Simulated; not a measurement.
# Band structure of PtSeS

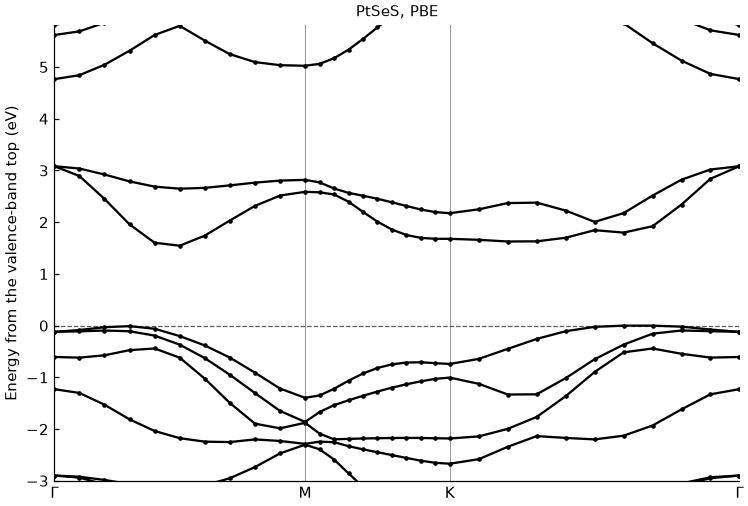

A single layer of PtSeS with a hexagonal cell, 2.6 Å from its lowest to its highest nuclei, with a = 3.624 Å in the plane. These bands were computed with PBE (a plane-wave cutoff of 420 eV and 6 × 6 × 1 k-points). Dots are the computed points. Zero is the top of the valence band.

Along this path the valence-band top lies between Γ and K (about 40 % of the way from Γ) and the conduction-band bottom between M and Γ (about 50 % of the way from M). The gap between them is 1.54 eV and indirect; the smallest vertical gap is 1.66 eV, between Γ and M (about 40 % of the way from Γ). Another maximum, between Γ and M (about 30 % of the way from Γ), lies only 10 meV lower. Gaps from PBE tend to fall short of measured ones, often by a third or more. Spin–orbit coupling is left out.

| point | highest filled (eV) | lowest empty (eV) | difference (eV) |
| --- | --- | --- | --- |
| Γ | −0.12 | 3.08 | 3.20 |
| M | −1.40 | 2.59 | 3.98 |
| K | −0.74 | 1.68 | 2.42 |

The run (SCF and bands, PBE, PtSeS, 3 atoms, k-mesh 6×6×1, cutoff 420 eV) took 3.5 s on 4 threads of Intel Xeon Platinum 8488C (Sapphire Rapids), shared host.
